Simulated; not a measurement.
# B2Cl4 (charge +1): single-point calculation

- system: B2Cl4 (13701-67-2), charge +1, multiplicity 2
- method: wB97M-V/def2-SVP, UKS

The geometry is that of the parent species in another charge or spin state. The geometry comes from this level: PBE0-D4/def2-TZVP.

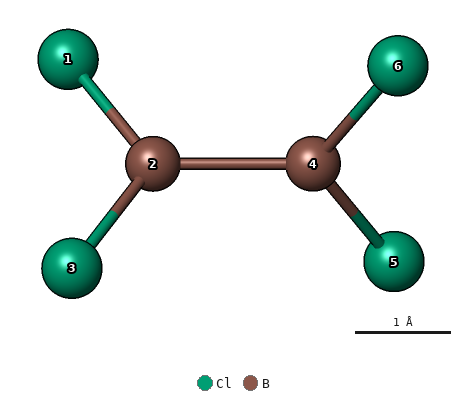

Figure 1. The input geometry (ball-and-stick view, seen on its broad side; atoms are numbered from 1 in the order of the input).

**Input**
```yaml
crystal:
  periodic: [false, false, false]
  atoms:
    - {symbol: Cl, position_ang: [-1.123640, -1.972940, -0.236680]}
    - {symbol: B, position_ang: [-0.193100, -0.677670, 0.461210]}
    - {symbol: Cl, position_ang: [0.337080, -0.788660, 2.115680]}
    - {symbol: B, position_ang: [0.193010, 0.677780, -0.461090]}
    - {symbol: Cl, position_ang: [1.665160, 0.711950, -1.389680]}
    - {symbol: Cl, position_ang: [-0.878510, 2.049540, -0.489430]}
basis:
  gaussian:
    orbitals: def2-SVP
total_charge: 1
magnetization:
  spin_polarized: true
  initial_magnetization: 1
accuracy: high
hamiltonian:
  xc: {name: wB97M-V}
```

Machine: 1 thread of Arm Neoverse V2, 24 GiB of memory available, shared host.

Run as:
```bash
dft run job.yaml --threads 1 --pin off --max-ram 3480MiB --events-out events.jsonl --progress --plain --runs-dir runs
```

**Output**
```
Functional definition: wB97M-V
  name "wB97M-V"
  parameter omega = 0.3/bohr
  parameter cx = 0.15
  parameter cx01 = 1.007
  parameter cx10 = 0.259
  parameter css00 = 0.443
  parameter css04 = -1.437
  parameter css10 = -4.535
  parameter css20 = -3.390
  parameter css43 = 4.278
  parameter cos00 = 1.000
  parameter cos10 = 1.358
  parameter cos20 = 2.924
  parameter cos21 = -8.812
  parameter cos60 = -1.390
  parameter cos61 = 9.142
  parameter b = 6.0
  parameter c = 0.01
  gx(w, u) = 1 - cx + cx01*u + cx10*w
  gss(w, u) = css00 + css04*u^4 + css10*w + css20*w^2 + css43*w^4*u^3
  gos(w, u) = cos00 + cos10*w + (cos20 + cos21*u)*w^2 + (cos60 + cos61*u)*w^6
  exchange = spin_sum(e_x_unif_sr(omega)*gx(b97_w, b97_u_x)) + cx*exact_x_sr(omega) + exact_x_lr(omega)
  correlation = spin_sum(e_c_pw_mod_same_spin*gss(b97_w, b97_u_same))
      + integral(e_c_pw_mod_opposite_spin*gos(b97_w_opposite, b97_u_opposite)) + vv10(b, c)
2052 factors; integrals over basis functions are off by at most 3.9e-9 eV
397 factors; integrals over basis functions are off by at most 1.9e-9 eV
mean field evaluation 1: about -51416.5801 eV, gradient 1.2e1 eV
mean field evaluation 2: about -51416.9317 eV, gradient 1.1e1 eV
mean field evaluation 4: about -51417.5252 eV, gradient 5.6e-1 eV
mean field evaluation 8: about -51417.6550 eV, gradient 2.1e-2 eV
mean field evaluation 16: about -51417.6550 eV, gradient 1.6e-4 eV
mean field evaluation 32: about -51417.6550 eV, gradient 1.5e-7 eV
mean field -51417.65503291 eV, -1889.5639703212 hartree, gradient 6.7e-8 eV, S^2 0.754256; 6 other end points of the search recorded, 0 dependent functions left out
reference -51417.65503628 eV, -1889.5639704451 hartree; 39, 38 occupied and 61, 62 virtual orbitals, 2052 factors
Total energy: -51417.65503628 eV, -1889.5639704451 hartree
```

**Key numbers**

| quantity | value |
| --- | --- |
| outcome | converged |
| total energy | −1889.563970 hartree |
| basis functions | 100 |
| ⟨S²⟩ | 0.754 |
| SCF solution under orbital rotations | stable |
| wall time | 2.8 min |
| peak memory | 1.3 GiB |
